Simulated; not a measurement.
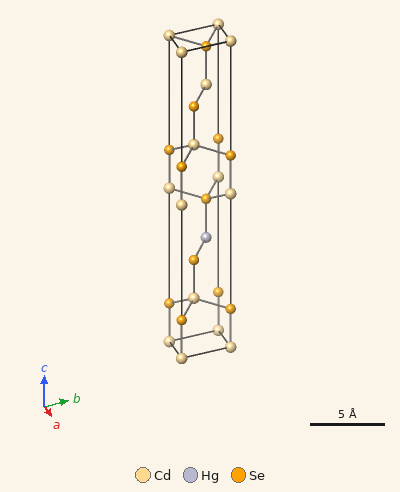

Fig. 1: The structure (ball-and-stick view of the cell of the calculation, seen slightly off an axis). An atom can appear more than once, as a periodic image. Near neighbours in the periodic cell (some may lie outside the picture): Cd has 4 Se at 2.68 to 2.69 Å; Hg has 4 Se at 2.70 to 2.71 Å; Se has 4 Cd at 2.68 to 2.69 Å; Se has 3 Cd at 2.68 Å and 1 Hg at 2.71 Å; Se has 1 Cd at 2.68 Å and 3 Hg at 2.70 Å.

## Single-point calculation, with input and output: Cd$_{5}$HgSe$_{6}$

The run: single-point calculation of Cd$_{5}$HgSe$_{6}$ (P3m1, 12 atoms in the cell). Method and program: DFT PBE, scalar-relativistic, plane waves, PAW, no spin polarisation.

The structure was made by a generator, so it may or may not be a known phase.

Input file
```yaml
crystal:
  lattice:
    - [4.39001864, 0.0, 0.0]
    - [-2.19500932, 3.8018676653, 0.0]
    - [0.0, 0.0, 21.4888028]
  atoms:
    - { symbol: Cd, position: [0.0, 0.0, 0.999456] }
    - { symbol: Cd, position: [0.3333333333, 0.6666666667, 0.833253] }
    - { symbol: Cd, position: [0.6666666667, 0.3333333333, 0.667058] }
    - { symbol: Cd, position: [0.0, 0.0, 0.500686] }
    - { symbol: Cd, position: [0.6666666667, 0.3333333333, 0.16554] }
    - { symbol: Hg, position: [0.3333333333, 0.6666666667, 0.333712] }
    - { symbol: Se, position: [0.3333333333, 0.6666666667, 0.958155] }
    - { symbol: Se, position: [0.6666666667, 0.3333333333, 0.791959] }
    - { symbol: Se, position: [0.0, 0.0, 0.625719] }
    - { symbol: Se, position: [0.3333333333, 0.6666666667, 0.459617] }
    - { symbol: Se, position: [0.6666666667, 0.3333333333, 0.290472] }
    - { symbol: Se, position: [0.0, 0.0, 0.124373] }
basis:
  ecutwfc: 420
kpoints:
  mp_grid: { grid: [12, 12, 2] }
  band_path: { path: [VBM, CBM], npoints: 2 }
hamiltonian:
  xc: pbe
scf:
  occupations: { method: gaussian, width: 0.01 }
output:
  forces: false
  stress: false
  eigenvalues: true
checkpoint:
  read: start.run
  write: ck
  compress: false
  write_wavefunctions: false
  write_every: 100000
```

Hardware: 4 threads of Intel Xeon (Sapphire Rapids), 192 GiB of memory available, shared host.

Run as:
```bash
dft run input.yaml --threads 4 --pin off --max-ram 8192MiB --backend cpu --events-out ev --progress --plain --runs-dir out
```

Output
```
Warning: checkpoint.read: basis.xc_grid differs: saved 2, current 1 (points along each axis for each point of the dense box; where the key is left out runs that use forces, runs that use the stress, dielectric runs by a finite field, finite-displacement phonons, runs of phonons.displacement_patterns under a GGA or a meta-GGA, phonons by method: dfpt, dielectric runs by the response, runs on support functions, runs on PAW files under a meta-GGA or a hybrid on one, runs at kind: all_electron or under a hybrid on a GGA, runs under a text's formulas of a gradient, and runs on PAW files that evaluate rPW86 or Becke's exchange or LYP's correlation can take a finer level, which can go by the root key accuracy; a number is taken as typed: the saved number, typed, holds this deck to the state's level, where the deck is accepted there); the SCF iterates at this deck's level from the saved density; a trajectory continued from that state goes on on another energy surface; basis.xc_grid: 2, typed and accepted, keeps it on the saved one
Engine: dft, x86_64-unknown-linux-gnu
Pseudopotentials: kind: paw
Pseudopotential: Cd, paw, valence charge 20, recommended cutoff 420 eV (normal), Cd.paw
Pseudopotential: Hg, paw, valence charge 20, recommended cutoff 420 eV (normal), Hg.paw
Pseudopotential: Se, paw, valence charge 16, recommended cutoff 420 eV (normal), Se.paw
Functional definition: PBE
  parameter kappa = 0.804
  parameter beta = 0.06672455060314922
  exchange = pbe_x(kappa = kappa, mu = beta*pi^2/3)
  correlation = pbe_c(beta = beta)
Crystal: 12 atoms, lattice volume = 358.654 Å³
Basis set: ecut = 420 eV, 7061 PW (Γ)
Bands: 130, of which v1, the nominal top of the filled ones, is band 108 counted from 1 (107 counted from 0)
Symmetry: 6 space group operations
Space group: P3m1 (ITA 156), of the structure as read, at distance tolerance 7.1e-5 Å
k-points: 38 of 288 (time reversal used)
Non-local potential: Cd, projectors of the file, l = 0: 3, l = 1: 2, l = 2: 2, l = 3: 1
Non-local potential: Hg, projectors of the file, l = 0: 3, l = 1: 2, l = 2: 2, l = 3: 1
Non-local potential: Se, projectors of the file, l = 0: 2, l = 1: 2, l = 2: 3, l = 3: 1
PAW form: soft (Blöchl's): semilocal exchange-correlation on the pseudo side does not see the compensation charge
PAW one-centre angular grid: Cd, 590 points (default); XC on 64 Gauss nodes
PAW one-centre angular grid: Hg, 590 points (default); XC on 64 Gauss nodes
PAW one-centre angular grid: Se, 590 points (default); XC on 64 Gauss nodes
Initial density: read from a saved state, or passed on in memory by an earlier SCF of this step, an earlier step, the calling program or the single point that the run made first
Initial wavefunctions: pseudopotential atomic-orbital guess
Functional: x = pbe(κ = 0.804, μ = 0.2195149727645171), c = pbe(β = 0.06672455060314922)
iter 1 solved again at ethr=4.19e-8 eV; its pass at ethr=3.10e-3 eV (dr2=9.05e-5 eV) is discarded
SCF iter   1: F=—  HF=-87906.927732 eV  |F-HF|=—  |Δ(HF+E_count)|=         —  Δρ=4.87e-6  dr2=1.01e-7  ethr=4.19e-8  ⟨swp⟩=3.7  Hψ=30391  notcnv=0
preconditioner: auto → Resta (q_TF=auto, 2.507 Å⁻¹)  ε∞=4.1  [insulator: Δε(μ)=0.086 eV  Ē_g=11.502 eV  σ=0.010 eV  W_gap=1.00  n_scr=94 (ndim 8)  ℏωp=20.4 eV  f_vac=0.218  D(μ)=0.00/eV (n_scr^D=0)  ε∞_Penn≈4.1]
SCF iter   2: F=-87906.927732 eV  HF=-87906.927732 eV  |F-HF|=1.11e-7  |Δ(HF+E_count)|=   1.99e-7  Δρ=3.10e-6  dr2=3.68e-8  ethr=4.63e-11  ⟨swp⟩=2.2  Hψ=16046  notcnv=0
SCF 1 converged in 2 iterations: F = -87906.927732 eV  dr2 = 3.68e-8
  greatest PAW one-centre occupation: 1.000 electrons in one spin orbital (limit 2), on the Hg atom at site 5 (counted from 0), in its partial waves of l = 0
NSCF: frozen V_eff on 34 k-points
NSCF: frozen V_eff on 34 k-points
NSCF: frozen V_eff on 34 k-points
NSCF: frozen V_eff on 4 k-points
NSCF: frozen V_eff on 4 k-points
NSCF: frozen V_eff on 4 k-points
NSCF: frozen V_eff on 4 k-points
NSCF: frozen V_eff on 4 k-points
NSCF: frozen V_eff on 4 k-points
NSCF: frozen V_eff on 4 k-points
NSCF: frozen V_eff on 3 k-points
SCF converged after 2 iterations
Free energy (F): -87906.927732 eV
Harris-Foulkes:  -87906.927732 eV  (|F-HF|=1.11e-7)
Internal energy: -87906.927732 eV  (E = F + TS)
E sigma→0 (E₀):  -87906.927732 eV
Fermi energy:    6.985082 eV
--- Per-component energies (eV) ---
  E_band       = -5475.357254
  E_kinetic    = 3834.058295
  E_local      = -38505.165691  (includes V_loc(G=0)·N_el)
  E_nonlocal   = -3332.930047
  E_hartree    = 18157.125082
  E_xc         = -1726.033883
  E_vxc        = -1954.904491  (∫ρ·V_xc dr)
  E_paw        = -41830.437797  (= ΣΔE_a)
  E_vpaw       = -1830.672579  (= ΣTr[D̂ρ^β])
  E_aug_tail   = -0.002769  (compensation charges beyond the density's cutoff)
  E_ewald      = -24503.540921
  E_smearing   = -0.000000  (= −TS)
  E_closure    = -0.000000  (closes the sum)
  Σ components = -87906.927732   (vs F -87906.927732, Δ=0.00e0)
--- Band table (eV; the first three rows and the last of 38) ---
  k-point 0: bands = ["-106.9885", "-94.7688", "-94.7674", "-94.7648", "-94.7615", "-94.7556", "-55.8389", "-55.8361", "-55.8360", "-55.8360", "-55.8356", "-55.8356", "-55.8334", "-55.8330", "-55.8330", "-55.8300", "-55.8297", "-55.8297", "-55.8239", "-55.8239", "-55.8238", "-55.4582", "-55.4582", "-55.4565", "-40.0127", "-40.0127", "-39.9930", "-39.9930", "-39.9885", "-39.8664", "-39.8584", "-39.8584", "-39.8401", "-39.8401", "-39.7917", "-39.7917", "-39.7910", "-39.7887", "-39.7887", "-39.7853", "-39.7853", "-39.7845", "-39.7830", "-39.7830", "-39.7823", "-39.7822", "-39.7822", "-39.7804", "-39.7804", "-39.7800", "-39.7800", "-39.7800", "-39.7775", "-39.7775", "-5.6081", "-5.4831", "-5.4510", "-5.3214", "-5.2871", "-5.2113", "-0.9833", "-0.9833", "-0.9671", "-0.9637", "-0.9637", "-0.9424", "-0.9424", "-0.9232", "-0.9232", "-0.9116", "-0.9116", "-0.9089", "-0.7873", "-0.6820", "-0.6820", "-0.6740", "-0.6740", "-0.6692", "-0.6692", "-0.6624", "-0.6624", "-0.6540", "-0.6540", "-0.6486", "-0.4878", "0.5621", "0.5621", "0.8157", "1.0780", "1.0780", "2.5888", "3.3129", "3.5558", "4.9876", "5.2590", "6.1060", "6.1060", "6.2370", "6.2370", "6.3121", "6.3121", "6.5704", "6.5704", "6.6627", "6.6627", "6.8437", "6.9415", "6.9415", "7.0279", "8.2533", "8.5492", "8.8818", "9.0607", "9.0665", "12.3875", "12.4402", "12.7050", "12.7050", "12.7180", "12.9880", "12.9880", "13.0228", "13.0228", "13.1213", "13.1938", "13.1938", "13.2104", "13.2279", "13.2279", "13.3816"]
  k-point 1: bands = ["-106.9885", "-94.7688", "-94.7674", "-94.7648", "-94.7615", "-94.7556", "-55.8389", "-55.8361", "-55.8360", "-55.8360", "-55.8356", "-55.8356", "-55.8334", "-55.8330", "-55.8330", "-55.8300", "-55.8297", "-55.8297", "-55.8239", "-55.8239", "-55.8238", "-55.4582", "-55.4582", "-55.4565", "-40.0127", "-40.0127", "-39.9930", "-39.9930", "-39.9885", "-39.8664", "-39.8584", "-39.8584", "-39.8401", "-39.8401", "-39.7917", "-39.7917", "-39.7910", "-39.7887", "-39.7887", "-39.7853", "-39.7853", "-39.7845", "-39.7830", "-39.7830", "-39.7823", "-39.7822", "-39.7822", "-39.7804", "-39.7804", "-39.7800", "-39.7800", "-39.7800", "-39.7775", "-39.7775", "-5.6062", "-5.5044", "-5.4025", "-5.3733", "-5.2544", "-5.2211", "-0.9831", "-0.9831", "-0.9699", "-0.9643", "-0.9643", "-0.9416", "-0.9416", "-0.9238", "-0.9238", "-0.9114", "-0.9114", "-0.8997", "-0.8010", "-0.6820", "-0.6820", "-0.6740", "-0.6740", "-0.6691", "-0.6691", "-0.6628", "-0.6628", "-0.6539", "-0.6539", "-0.6381", "-0.4907", "0.5621", "0.5621", "0.8133", "1.0780", "1.0780", "2.7124", "2.9522", "4.0948", "4.3606", "5.9179", "6.1236", "6.1236", "6.1778", "6.1808", "6.1808", "6.3983", "6.3983", "6.4864", "6.4864", "6.7045", "6.7045", "6.9360", "6.9360", "7.5897", "7.9074", "8.6492", "8.9352", "9.0230", "9.0697", "12.5263", "12.5731", "12.6018", "12.6611", "12.7749", "12.7749", "12.8162", "12.8162", "13.1734", "13.1734", "13.1847", "13.1847", "13.1988", "13.1988", "13.3728", "13.3728"]
  k-point 2: bands = ["-106.9885", "-94.7688", "-94.7674", "-94.7648", "-94.7615", "-94.7556", "-55.8389", "-55.8361", "-55.8360", "-55.8360", "-55.8356", "-55.8356", "-55.8334", "-55.8330", "-55.8330", "-55.8300", "-55.8297", "-55.8297", "-55.8239", "-55.8239", "-55.8238", "-55.4582", "-55.4582", "-55.4565", "-40.0127", "-40.0127", "-39.9930", "-39.9930", "-39.9885", "-39.8664", "-39.8584", "-39.8584", "-39.8401", "-39.8401", "-39.7917", "-39.7917", "-39.7910", "-39.7887", "-39.7887", "-39.7853", "-39.7853", "-39.7845", "-39.7830", "-39.7830", "-39.7823", "-39.7822", "-39.7822", "-39.7804", "-39.7803", "-39.7800", "-39.7800", "-39.7800", "-39.7775", "-39.7775", "-5.5877", "-5.4653", "-5.4344", "-5.3090", "-5.2756", "-5.2021", "-0.9763", "-0.9696", "-0.9633", "-0.9564", "-0.9484", "-0.9344", "-0.9341", "-0.9166", "-0.9144", "-0.9062", "-0.9021", "-0.8974", "-0.7801", "-0.6886", "-0.6837", "-0.6828", "-0.6753", "-0.6745", "-0.6680", "-0.6645", "-0.6619", "-0.6610", "-0.6522", "-0.6191", "-0.4730", "0.5708", "0.5767", "0.8259", "1.0732", "1.0784", "2.6238", "3.3218", "3.5636", "4.8941", "5.1419", "5.8270", "5.9148", "6.0372", "6.0800", "6.1131", "6.1265", "6.3096", "6.3497", "6.4475", "6.5575", "6.6483", "6.7976", "6.8794", "7.7280", "8.5423", "8.8101", "9.1784", "9.3599", "9.3712", "12.0710", "12.2689", "12.5371", "12.6737", "12.8047", "12.8143", "12.8940", "12.9855", "12.9868", "13.1607", "13.2152", "13.2493", "13.2725", "13.2873", "13.3877", "13.4033"]
  k-point 37: bands = ["-106.9885", "-94.7688", "-94.7674", "-94.7648", "-94.7615", "-94.7556", "-55.8389", "-55.8361", "-55.8361", "-55.8360", "-55.8357", "-55.8357", "-55.8334", "-55.8331", "-55.8331", "-55.8300", "-55.8298", "-55.8298", "-55.8240", "-55.8240", "-55.8238", "-55.4584", "-55.4583", "-55.4565", "-40.0127", "-40.0127", "-39.9930", "-39.9930", "-39.9884", "-39.8664", "-39.8585", "-39.8584", "-39.8401", "-39.8401", "-39.7917", "-39.7917", "-39.7910", "-39.7887", "-39.7886", "-39.7853", "-39.7853", "-39.7845", "-39.7830", "-39.7830", "-39.7823", "-39.7822", "-39.7822", "-39.7804", "-39.7804", "-39.7800", "-39.7800", "-39.7799", "-39.7775", "-39.7775", "-5.2126", "-5.1555", "-5.1309", "-5.1255", "-5.1232", "-5.1180", "-0.8625", "-0.8611", "-0.8608", "-0.8566", "-0.8432", "-0.8359", "-0.8323", "-0.8258", "-0.8247", "-0.7621", "-0.7073", "-0.7038", "-0.7028", "-0.7017", "-0.6980", "-0.6771", "-0.6671", "-0.6651", "-0.6632", "-0.6602", "-0.4278", "-0.3144", "-0.3107", "-0.3080", "-0.3053", "0.7297", "0.9598", "0.9890", "1.0574", "1.3921", "2.3330", "3.0278", "3.0294", "3.0345", "3.0460", "3.0613", "4.5135", "4.5421", "4.5423", "4.5548", "4.5912", "4.7156", "5.5038", "5.5090", "5.5101", "5.5436", "5.5617", "5.6134", "9.9896", "10.7736", "10.7760", "10.7781", "10.8099", "10.8474", "12.0897", "12.1812", "12.1881", "12.2082", "12.2383", "12.3058", "13.5400", "13.5836", "13.6015", "13.6106", "13.6441", "13.6599", "15.0192", "15.0279", "15.0293", "15.0579"]
```

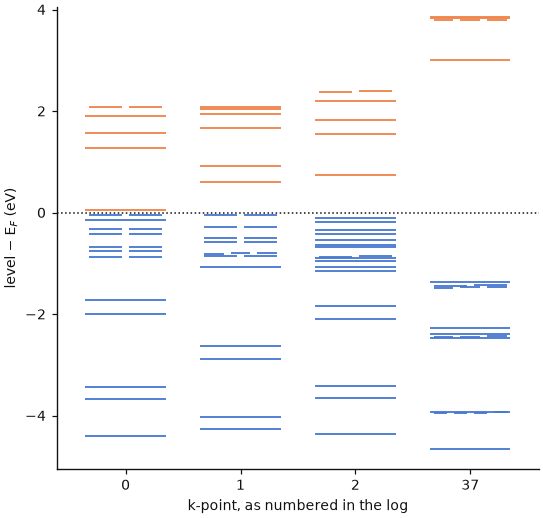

Fig. 2: Kohn–Sham levels near the Fermi level (dotted) at the few k-points that the log prints; levels within 0.02 eV of each other stand side by side. Among these points the highest filled and lowest empty levels are 0.09 eV apart, which is the gap on the mesh.

Summary

- outcome: converged
- space group (tolerance 0.01 Å): P3m1 (156)
- electrons treated: 216
- free energy: −87906.9277 eV
- Fermi energy: 6.985 eV
- gap on the k-point mesh: 0.09 eV
- gap on the band path: 0.09 eV
- wall time: 1.9 min (CPU time 7.3 min)
- peak memory: 1.9 GiB

Notes

Spin–orbit coupling is left out, which matters for Hg.
